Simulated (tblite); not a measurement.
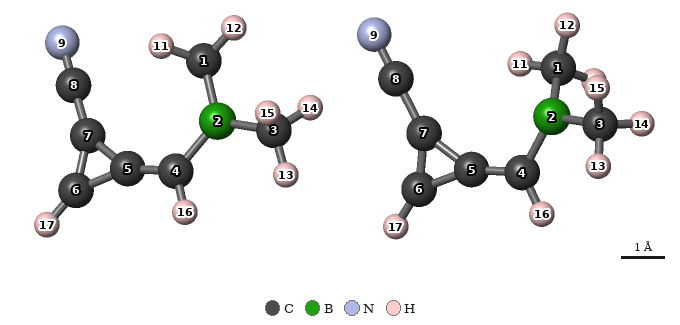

Two geometries of C₇H₈BN, drawn at one scale. One is the start of a relaxation, the other its converged end. Style: ball-and-stick. Shown at a tilt.

Level of theory: GFN2-xTB geometry optimisation, gas phase in tblite. 

> Which geometry has the lower energy?

The left one is the relaxed one. After 155 geometry steps the energy has fallen by 0.618 eV. The atom that moves furthest after the best rigid fit is an H atom (1.43 Å). By element the largest moves are H 1.43 Å, N 1.35 Å, C 0.89 Å, B 0.18 Å. Among the contacts that change: C–C 1.453 → 1.373 Å, C–H 1.124 → 1.091 Å, C–H 1.091 → 1.064 Å, C–C 1.450 → 1.427 Å. Among the angles between lasting bonds that change: C–C–H 152.2° → 146.1°, C–C–C 144.3° → 150.0°, B–C–C 119.1° → 124.5°.

The GFN2-xTB geometry optimisation behind this (17 atoms in its input) needed 0.86 s on one thread of Arm Neoverse V2, with a peak memory of 0.18 GiB. The host was shared with other jobs.
